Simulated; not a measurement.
# 1T-TiS₂ bilayer: how its atoms lie

1T-TiS₂ bilayer; a = 3.379 Å in the plane. Cell and atoms were relaxed with PBE with D4 dispersion.

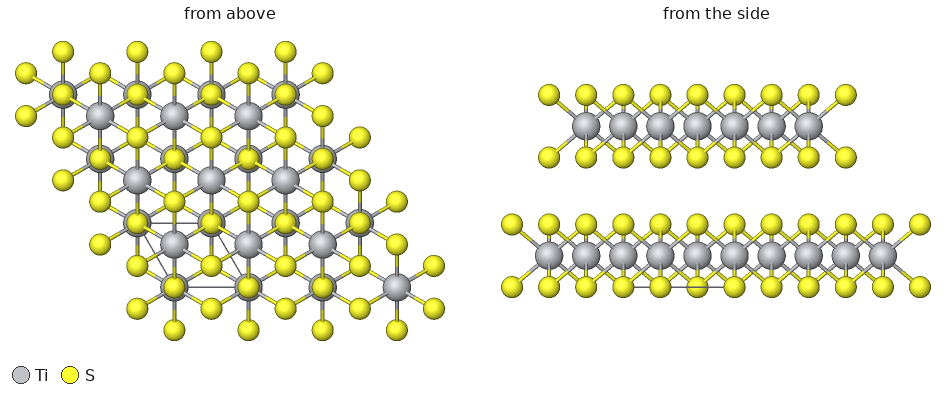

Two layers lie on one another. The gap between them, from the highest nuclei of one to the lowest of the next, measures 3.05 Å, and no bonds cross it. The closest atoms on its two sides are 3.62 Å apart. Around each Ti lie six S, at the corners of an octahedron, 2.41–2.42 Å away. Seen from above, the upper and lower neighbours of Ti show at different places, turned by about 60°, which tells the octahedron from a prism.

Run time: 33 s on 4 threads of Intel Xeon Platinum 8375C at 2.90GHz (Ice Lake), shared host (cell relaxation, PBE-D4, TiS2, 6 atoms, k-mesh 12×12×1, cutoff 420 eV).
